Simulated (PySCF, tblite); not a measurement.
# CH3F3Si: metal-cation adducts, NMR shifts, part 2 of 3

tblite 0.8.0 and PySCF 2.14.0. Atoms count from 0. Earlier steps stand in the parts before.

### Step 10. Harmonic vibrations (CH3CuF3Si+): PBE0-D3(BJ)/def2-SVP

Job settings and geometry (Å):

```
{"job": {"xc": "PBE0", "basis": "def2-SVP", "d3": "d3bj", "grid": 2, "kind": "hessian"}, "charge": 1, "multiplicity": 1}
C      1.073270     0.004520     0.030501
Si    -0.735670     0.008216    -0.058035
F     -1.274583    -1.033246    -1.277153
F     -1.444238     1.362724    -0.506667
F     -1.528550    -0.582198     1.191989
H      1.449486    -0.995187     0.294743
H      1.402522     0.714323     0.805889
H      1.511398     0.314665    -0.929988
Cu    -2.976288    -1.691441    -2.025381
```

What it wrote:

```text
coarse grid: 42352 points
cycle   1  E = -2267.8261153576  dE =  4.266e-01  |g| = 1.316e+00  |ddm| = 3.042e+00
cycle   2  E = -2267.5385083270  dE =  2.876e-01  |g| = 1.876e+00  |ddm| = 1.942e+00
cycle   3  E = -2268.1010480376  dE = -5.625e-01  |g| = 7.228e-02  |ddm| = 1.108e+00
cycle   4  E = -2268.1018030337  dE = -7.550e-04  |g| = 5.938e-02  |ddm| = 1.216e-01
cycle   5  E = -2268.1026348252  dE = -8.318e-04  |g| = 1.693e-02  |ddm| = 5.961e-02
cycle   6  E = -2268.1026970057  dE = -6.218e-05  |g| = 6.156e-03  |ddm| = 2.153e-02
cycle   7  E = -2268.1027147488  dE = -1.774e-05  |g| = 3.032e-03  |ddm| = 1.553e-02
cycle   8  E = -2268.1027179137  dE = -3.165e-06  |g| = 5.982e-04  |ddm| = 7.368e-03
final grid: 87104 points
cycle   9  E = -2268.1025439613  dE = -1.407e-07  |g| = 6.872e-04  |ddm| = 1.693e-03
cycle  10  E = -2268.1025438529  dE =  1.084e-07  |g| = 1.240e-03  |ddm| = 1.356e-03
cycle  11  E = -2268.1025440592  dE = -2.062e-07  |g| = 7.621e-05  |ddm| = 5.741e-04
cycle  12  E = -2268.1025440618  dE = -2.638e-09  |g| = 4.992e-05  |ddm| = 1.674e-04
cycle  13  E = -2268.1025440630  dE = -1.141e-09  |g| = 1.664e-05  |ddm| = 1.613e-04
cycle  14  E = -2268.1025440630  dE = -9.459e-11  |g| = 2.580e-06  |ddm| = 3.979e-05
converged SCF energy = -2268.1025440630

mode    cm-1
  1       5.7
  2      41.9
  3     107.9
  4     158.7
  5     203.9
  6     282.9
  7     309.8
  8     350.3
  9     373.1
 10     678.8
 11     757.1
 12     791.1
 13     820.9
 14     968.1
 15    1029.2
 16    1293.3
 17    1407.2
 18    1408.2
 19    3070.8
 20    3179.4
 21    3190.0
ZPE 122.189  H(298)-E 147.071  G(298)-E 30.082 kJ/mol  S 392.38 J/(mol K)
```

It took 3.2 min on 1 thread of Arm Neoverse V1, shared host; peak memory 1.8 GiB.

Zero-point energy 122.19 kJ/mol (xTB gave 116.68).

### Step 11. Single point (CH₃CuF₃Si+): wB97X-D3(BJ)/def2-TZVP

Geometry: PBE0-D3(BJ)/def2-SVP.

The job, as its differences from that of step 10:

```diff
@@ -1,2 +1,2 @@
-{"job": {"xc": "PBE0", "basis": "def2-SVP", "d3": "d3bj", "grid": 2, "kind": "hessian"}, "charge": 1, "multiplicity": 1}
+{"job": {"kind": "sp", "xc": "wB97X", "basis": "def2-TZVP", "d3": "d3bj", "grid": 2}, "charge": 1, "multiplicity": 1}
 C      1.073270     0.004520     0.030501
```

What it wrote:

```text
coarse grid: 42352 points
cycle   1  E = -2269.1682799419  dE =  5.606e-01  |g| = 2.136e+00  |ddm| = 2.454e+00
cycle   2  E = -2268.6397452325  dE =  5.285e-01  |g| = 3.589e+00  |ddm| = 1.481e+00
cycle   3  E = -2269.5865833278  dE = -9.468e-01  |g| = 2.360e-01  |ddm| = 8.170e-01
cycle   4  E = -2269.5924514886  dE = -5.868e-03  |g| = 1.088e-01  |ddm| = 1.274e-01
cycle   5  E = -2269.5937676619  dE = -1.316e-03  |g| = 1.582e-02  |ddm| = 4.130e-02
cycle   6  E = -2269.5938708709  dE = -1.032e-04  |g| = 5.040e-03  |ddm| = 2.033e-02
cycle   7  E = -2269.5938972702  dE = -2.640e-05  |g| = 3.658e-03  |ddm| = 1.007e-02
cycle   8  E = -2269.5939135136  dE = -1.624e-05  |g| = 1.980e-03  |ddm| = 1.070e-02
cycle   9  E = -2269.5939192473  dE = -5.734e-06  |g| = 8.164e-04  |ddm| = 8.549e-03
final grid: 87104 points
cycle  10  E = -2269.5939532020  dE = -7.393e-07  |g| = 7.585e-04  |ddm| = 1.959e-03
cycle  11  E = -2269.5939533853  dE = -1.833e-07  |g| = 8.205e-04  |ddm| = 1.248e-03
cycle  12  E = -2269.5939535108  dE = -1.255e-07  |g| = 1.884e-04  |ddm| = 4.196e-04
cycle  13  E = -2269.5939536137  dE = -1.029e-07  |g| = 1.845e-04  |ddm| = 1.141e-03
cycle  14  E = -2269.5939536318  dE = -1.808e-08  |g| = 5.136e-05  |ddm| = 4.270e-04
cycle  15  E = -2269.5939536356  dE = -3.803e-09  |g| = 1.680e-05  |ddm| = 2.554e-04
converged SCF energy = -2269.5939536356
```

Wall time 22 s (1 thread of Arm Neoverse V1, shared host); peak memory 0.96 GiB.

### Step 12. Geometry optimisation with GFN2-xTB

This step treats CH₃F₃NaSi+, `C[Si](F)(F)F.[Na+]`.

Job settings and geometry (Å):

```
{"job": {"kind": "relax", "xc": "GFN2-xTB", "basis": "xTB"}, "charge": 1, "multiplicity": 1}
C      1.011900    -0.061800    -0.072600
Si    -0.839700     0.060900     0.022100
F     -1.534700    -0.910300    -1.019100
F     -1.366300     1.555100    -0.245400
F     -1.368400    -0.380300     1.506200
H      1.326200    -1.077600     0.154100
H      1.468400     0.643300     0.633500
H      1.346300     0.212500    -1.076100
Na    -2.750800    -2.125900    -2.618700
```

What it wrote:

```text
step      E/eV     max force
  0    -533.64782    3.220
  1    -533.80073    0.724
  2    -533.82311    0.452
  3    -533.84585    0.486
  4    -533.87688    0.732
  5    -533.90738    0.822
  6    -533.92822    0.540
  7    -533.93841    0.301
  8    -533.94351    0.345
  9    -533.95174    0.311
 10    -533.96342    0.383
 11    -533.97534    0.368
 12    -533.98681    0.344
 13    -533.99882    0.443
 14    -534.00924    0.403
 15    -534.02230    0.286
 16    -534.03197    0.221
 17    -534.03629    0.179
 18    -534.03940    0.199
 19    -534.04223    0.163
 20    -534.04519    0.143
 21    -534.04800    0.154
 22    -534.05087    0.230
 23    -534.05407    0.230
 24    -534.05802    0.170
 25    -534.06363    0.267
 26    -534.07126    0.351
 27    -534.07845    0.318
 28    -534.08434    0.224
 29    -534.08849    0.142
 30    -534.09115    0.152
 31    -534.09449    0.266
 32    -534.09965    0.364
 33    -534.10866    0.398
 34    -534.12068    0.301
 35    -534.13159    0.198
 36    -534.14196    0.239
 37    -534.15558    0.299
 38    -534.16523    0.273
 39    -534.16634    0.117
 40    -534.16773    0.056
 41    -534.16794    0.040
 42    -534.16807    0.033
 43    -534.16833    0.038
 44    -534.16853    0.031
 45    -534.16864    0.016
 46    -534.16866    0.011
 47    -534.16867    0.008
```

Relaxation path: (not every step is listed)

```csv
step,energy from step 0 (eV),largest force (eV/Å)
0,0.0000,3.2201
1,-0.1529,0.7236
2,-0.1753,0.4525
3,-0.1980,0.4859
4,-0.2291,0.7319
5,-0.2596,0.8215
6,-0.2804,0.5396
7,-0.2906,0.3006
8,-0.2957,0.3449
11,-0.3275,0.3682
14,-0.3614,0.4030
17,-0.3885,0.1791
20,-0.3974,0.1432
23,-0.4062,0.2296
26,-0.4234,0.3511
29,-0.4407,0.1420
32,-0.4518,0.3635
35,-0.4838,0.1983
38,-0.5174,0.2733
41,-0.5201,0.0396
42,-0.5202,0.0329
43,-0.5205,0.0382
44,-0.5207,0.0312
45,-0.5208,0.0157
46,-0.5208,0.0112
47,-0.5208,0.0083
```

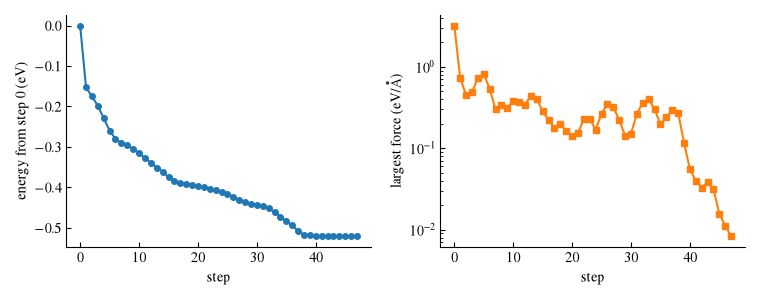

Energy and largest force along the relaxation.

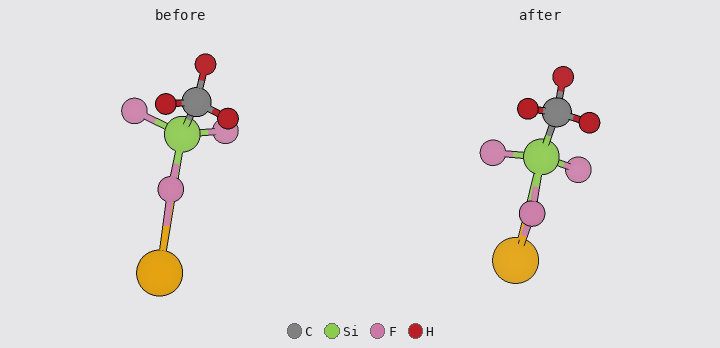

The geometry before (left) and after (right).

Close pairs (by a distance rule), those that changed most:

```
   bond  before (Å)  after (Å)  change (Å)
Si1–Na8       3.925      3.152      -0.774
 F2–Na8       2.348      2.034      -0.314
 Si1–F2       1.584      1.646      +0.061
 Si1–F4       1.636      1.591      -0.045
 Si1–F3       1.607      1.591      -0.015
  C0–H6       1.097      1.089      -0.008
  C0–H7       1.093      1.089      -0.004
 C0–Si1       1.858      1.861      +0.003
```

The end geometry stands in the next job.

### Step 13. Infrared spectrum with GFN2-xTB

Job settings and geometry (Å):

```
{"job": {"kind": "ir", "xc": "GFN2-xTB", "basis": "xTB"}, "charge": 1, "multiplicity": 1}
C      1.148548     0.016177     0.013450
Si    -0.691284    -0.150073    -0.215094
F     -1.273213    -1.163344    -1.374020
F     -1.581089     1.082886    -0.684410
F     -1.624372    -0.741769     0.929983
H      1.599698    -0.930716     0.306795
H      1.375024     0.746415     0.789413
H      1.632247     0.349559    -0.903607
Na    -3.292737    -1.293060    -1.578543
```

What it wrote:

```text
mode    cm-1     km/mol
  1      47.7     20.85
  2      59.6      0.14
  3      62.2     27.80
  4     127.0     18.42
  5     156.1      1.22
  6     193.3      4.41
  7     261.4     41.12
  8     286.7     40.26
  9     316.5    113.65
 10     653.3     93.75
 11     733.8     81.26
 12     817.5      0.02
 13     845.2    171.75
 14     906.7    359.80
 15     936.3    220.06
 16    1360.3     58.87
 17    1398.4     10.94
 18    1399.9     11.71
 19    3013.4      1.95
 20    3015.5      1.20
 21    3019.2     16.26
ZPE 117.293  H(298)-E 143.372  G(298)-E 28.401 kJ/mol  S 385.61 J/(mol K)
```

The strongest bands and the atoms that carry them (share of the mass-weighted mode):

| cm⁻¹ | km/mol | atoms |
| --- | --- | --- |
| 261 | 41.1 | F3 33 %, F4 32 %, Si1 21 % |
| 316 | 113.7 | F2 31 %, Si1 19 %, F4 18 %, F3 17 % |
| 653 | 93.8 | F2 55 %, C0 17 %, Si1 14 % |
| 734 | 81.3 | C0 23 %, Si1 21 %, F4 18 %, F3 17 % |
| 845 | 171.8 | H6 47 %, C0 17 %, H7 13 %, H5 11 % |
| 907 | 359.8 | Si1 41 %, F3 19 %, F4 18 % |
| 936 | 220.1 | Si1 50 %, F4 15 %, F3 14 %, C0 13 % |
| 1360 | 58.9 | H6 28 %, H5 26 %, H7 26 %, C0 19 % |

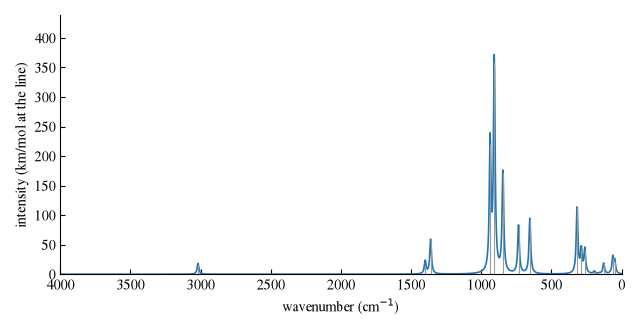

The infrared spectrum from these modes, unscaled. Lines are broadened to a width of 14 cm⁻¹ (Lorentzian).

### Step 14. Geometry optimisation at PBE0-D3(BJ)/def2-SVP

This step treats CH3F3NaSi+, `C[Si](F)(F)F.[Na+]`.

The job, as its differences from that of step 13:

```diff
@@ -1,2 +1,2 @@
-{"job": {"kind": "ir", "xc": "GFN2-xTB", "basis": "xTB"}, "charge": 1, "multiplicity": 1}
+{"job": {"xc": "PBE0", "basis": "def2-SVP", "d3": "d3bj", "grid": 1, "kind": "geom"}, "charge": 1, "multiplicity": 1}
 C      1.148548     0.016177     0.013450
```

What it wrote:

```text
step   0  E = -790.28101707  max force = 0.022895
step   1  E = -790.28863414  max force = 0.009390
step   2  E = -790.28913276  max force = 0.003992
step   3  E = -790.28929676  max force = 0.002319
step   4  E = -790.28943349  max force = 0.003680
step   5  E = -790.28955549  max force = 0.003908
step   6  E = -790.28975662  max force = 0.002838
step   7  E = -790.28977871  max force = 0.005392
step   8  E = -790.29010498  max force = 0.002828
step   9  E = -790.29024029  max force = 0.001821
step  10  E = -790.29032064  max force = 0.001024
step  11  E = -790.29041330  max force = 0.000607
step  12  E = -790.29044924  max force = 0.000692
step  13  E = -790.29051917  max force = 0.001313
step  14  E = -790.29059317  max force = 0.001817
step  15  E = -790.29065342  max force = 0.001748
step  16  E = -790.29064686  max force = 0.000835
step  17  E = -790.29068014  max force = 0.000160
step  18  E = -790.29068262  max force = 0.000150
optimisation converged
```

Wall time 67 s (1 thread of Arm Neoverse V1, shared host).

Along the way:

```csv
step,energy from step 0 (eV),largest force component (eV/Å)
0,0.0000,1.1773
1,-0.2073,0.4829
2,-0.2208,0.2053
3,-0.2253,0.1192
4,-0.2290,0.1892
5,-0.2323,0.2010
6,-0.2378,0.1459
7,-0.2384,0.2773
8,-0.2473,0.1454
9,-0.2510,0.0936
10,-0.2532,0.0527
11,-0.2557,0.0312
12,-0.2567,0.0356
13,-0.2586,0.0675
14,-0.2606,0.0934
15,-0.2622,0.0899
16,-0.2620,0.0429
17,-0.2629,0.0082
18,-0.2630,0.0077
```

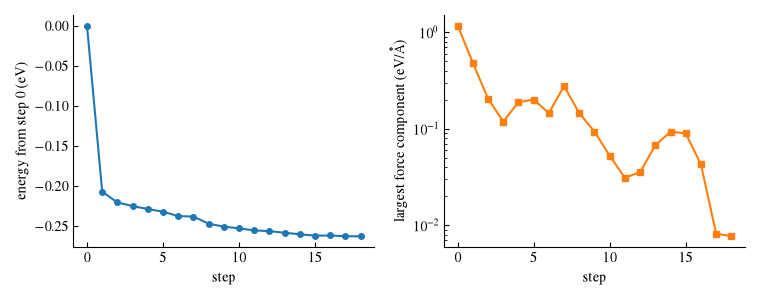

Energy and force, step by step.

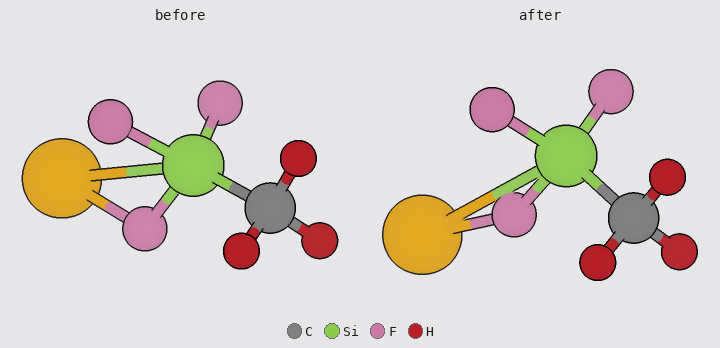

The geometry before (left) and after (right).

Close pairs (by a distance rule), those that changed most:

```
   bond  before (Å)  after (Å)  change (Å)
Si1–Na8       3.152      3.698      +0.546
 F2–Na8       2.034      2.129      +0.095
 C0–Si1       1.861      1.816      -0.046
 Si1–F2       1.646      1.671      +0.025
  C0–H6       1.089      1.101      +0.012
  C0–H7       1.089      1.100      +0.011
  C0–H5       1.089      1.100      +0.011
 Si1–F4       1.591      1.596      +0.005
```

The end geometry stands in the next job.

| at the end point | value |
| --- | --- |
| rotational constants (GHz, main isotopes) | 3.689, 1.347, 1.325 |

### Step 15. Harmonic vibrations (CH3F3NaSi+): PBE0-D3(BJ)/def2-SVP

Job settings and geometry (Å):

```
{"job": {"xc": "PBE0", "basis": "def2-SVP", "d3": "d3bj", "grid": 2, "kind": "hessian"}, "charge": 1, "multiplicity": 1}
C      1.062776    -0.066631    -0.059784
Si    -0.748744     0.052568    -0.035417
F     -1.440651    -0.940348    -1.187053
F     -1.360783     1.473249    -0.422261
F     -1.466057    -0.465658     1.292882
H      1.394546    -1.089508     0.172317
H      1.483282     0.610479     0.700365
H      1.463834     0.229787    -1.040435
Na    -3.094391    -1.886308    -2.136419
```

What it wrote:

```text
coarse grid: 9456 points
cycle   1  E = -790.0755796932  dE =  5.414e-01  |g| = 8.429e-01  |ddm| = 2.876e+00
cycle   2  E = -789.9794528678  dE =  9.613e-02  |g| = 1.162e+00  |ddm| = 1.420e+00
cycle   3  E = -790.1985582297  dE = -2.191e-01  |g| = 6.848e-02  |ddm| = 8.056e-01
cycle   4  E = -790.1994642759  dE = -9.060e-04  |g| = 2.394e-02  |ddm| = 7.262e-02
cycle   5  E = -790.1995933012  dE = -1.290e-04  |g| = 4.755e-03  |ddm| = 2.004e-02
cycle   6  E = -790.1995965259  dE = -3.225e-06  |g| = 1.712e-03  |ddm| = 4.220e-03
final grid: 85376 points
cycle   7  E = -790.2903377318  dE = -2.201e-05  |g| = 4.316e-03  |ddm| = 1.241e-02
cycle   8  E = -790.2903361043  dE =  1.627e-06  |g| = 5.064e-03  |ddm| = 6.860e-03
cycle   9  E = -790.2903417381  dE = -5.634e-06  |g| = 4.847e-04  |ddm| = 3.935e-03
cycle  10  E = -790.2903417683  dE = -3.022e-08  |g| = 1.760e-04  |ddm| = 3.856e-04
cycle  11  E = -790.2903417743  dE = -6.060e-09  |g| = 1.679e-05  |ddm| = 1.371e-04
cycle  12  E = -790.2903417744  dE = -4.752e-11  |g| = 6.803e-06  |ddm| = 1.843e-05
converged SCF energy = -790.2903417744

mode    cm-1
  1      29.7
  2      42.2
  3     113.2
  4     178.1
  5     206.8
  6     255.2
  7     318.3
  8     334.9
  9     371.5
 10     688.6
 11     767.6
 12     789.5
 13     845.5
 14     960.7
 15    1025.3
 16    1294.9
 17    1410.4
 18    1412.9
 19    3072.2
 20    3179.2
 21    3189.8
ZPE 122.536  H(298)-E 147.244  G(298)-E 34.398 kJ/mol  S 378.49 J/(mol K)
```

Run time: 1.9 min. Hardware: 1 thread of Arm Neoverse V1, shared host; peak memory 1.5 GiB.

Zero-point energy 122.54 kJ/mol (xTB gave 117.29).

### Step 16. Single point (CH3F3NaSi+): wB97X-D3(BJ)/def2-TZVP

Geometry: PBE0-D3(BJ)/def2-SVP.

The job, as its differences from that of step 15:

```diff
@@ -1,2 +1,2 @@
-{"job": {"xc": "PBE0", "basis": "def2-SVP", "d3": "d3bj", "grid": 2, "kind": "hessian"}, "charge": 1, "multiplicity": 1}
+{"job": {"kind": "sp", "xc": "wB97X", "basis": "def2-TZVP", "d3": "d3bj", "grid": 2}, "charge": 1, "multiplicity": 1}
 C      1.062776    -0.066631    -0.059784
```

What it wrote:

```text
coarse grid: 9456 points
cycle   1  E = -791.3703320803  dE =  5.351e-01  |g| = 8.663e-01  |ddm| = 2.320e+00
cycle   2  E = -791.3753195639  dE = -4.987e-03  |g| = 9.543e-01  |ddm| = 8.132e-01
cycle   3  E = -791.4943277008  dE = -1.190e-01  |g| = 4.477e-02  |ddm| = 3.689e-01
cycle   4  E = -791.4947438872  dE = -4.162e-04  |g| = 1.818e-02  |ddm| = 4.997e-02
cycle   5  E = -791.4948068325  dE = -6.295e-05  |g| = 6.485e-03  |ddm| = 1.770e-02
cycle   6  E = -791.4948131945  dE = -6.362e-06  |g| = 1.791e-03  |ddm| = 3.610e-03
final grid: 85376 points
cycle   7  E = -791.5088726407  dE = -8.007e-05  |g| = 9.992e-03  |ddm| = 1.810e-02
cycle   8  E = -791.5088723184  dE =  3.222e-07  |g| = 1.007e-02  |ddm| = 6.968e-03
cycle   9  E = -791.5088848145  dE = -1.250e-05  |g| = 4.946e-04  |ddm| = 3.572e-03
cycle  10  E = -791.5088848538  dE = -3.930e-08  |g| = 1.686e-04  |ddm| = 3.290e-04
cycle  11  E = -791.5088848601  dE = -6.362e-09  |g| = 4.849e-05  |ddm| = 1.242e-04
converged SCF energy = -791.5088848601
```

Wall time 8.9 s (1 thread of Arm Neoverse V1, shared host); peak memory 0.88 GiB.

### Step 17. Metal-cation adducts: wB97X-D3(BJ)/def2-TZVP

This step combines the energies above: geometries from PBE0-D3(BJ)/def2-SVP, zero-point and thermal terms from PBE0-D3(BJ)/def2-SVP.

Job settings and geometry (Å):

```
{"job": {"kind": "mc", "partners": ["Cu+", "Na+"], "geom": {"xc": "PBE0", "basis": "def2-SVP", "d3": "d3bj", "grid": 1}, "hess": 1, "level": {"xc": "wB97X", "basis": "def2-TZVP", "d3": "d3bj"}}, "charge": 0, "multiplicity": 1}
C      0.995672    -0.055698    -0.067270
Si    -0.828962     0.052230     0.045073
F     -1.552111    -0.902659    -1.022315
F     -1.363842     1.540515    -0.224832
F     -1.365175    -0.376412     1.494863
H      1.337161    -1.075827     0.162877
H      1.467938     0.637480     0.644507
H      1.334820     0.203510    -1.081116
```

Output (the driver's rows laid out field by field):

```text
metal-cation adducts, wB97X-D3(BJ)/def2-TZVP // PBE0-D3(BJ)/def2-SVP

row 1
  formula                 CH3CuF3Si
  charge                  1
  multiplicity            1
  smiles                  C[Si](F)(F)F.[Cu+]
  kept                    yes
  pieces                  1
  point_group             C1
  partner                 Cu+
  start_atom              2
  bound_to                2 F 1.972
  nearest                 2 F 1.972
  parent_bonds_kept       yes
  electronic              111.67
  enthalpy                110.83
  free_energy             85.36
  partner_charge          0.906

row 2
  formula                 CH3F3NaSi
  charge                  1
  multiplicity            1
  smiles                  C[Si](F)(F)F.[Na+]
  kept                    yes
  pieces                  1
  point_group             C1
  partner                 Na+
  start_atom              2
  bound_to                2 F 2.129
  nearest                 2 F 2.129
  parent_bonds_kept       yes
  electronic              78.4
  enthalpy                77.39
  free_energy             51.52
  partner_charge          0.96
```

Wall time 8.8 min (1 thread of Arm Neoverse V1, shared host); peak memory 0.53 GiB.

Some single points behind these values are not shown above.

Energy given off on binding (kJ/mol, gas phase, 298 K for the thermal columns):

```
partner  nearest atom  electronic  enthalpy  free energy
    Cu+    F2, 1.97 Å       111.7     110.8         85.4
    Na+    F2, 2.13 Å        78.4      77.4         51.5
```

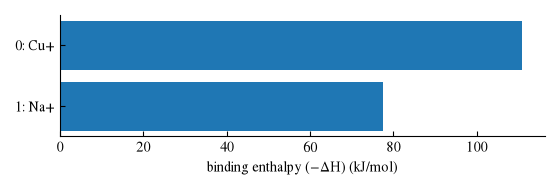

Energy given off on binding, as enthalpies.

[end of part 2 of 3]
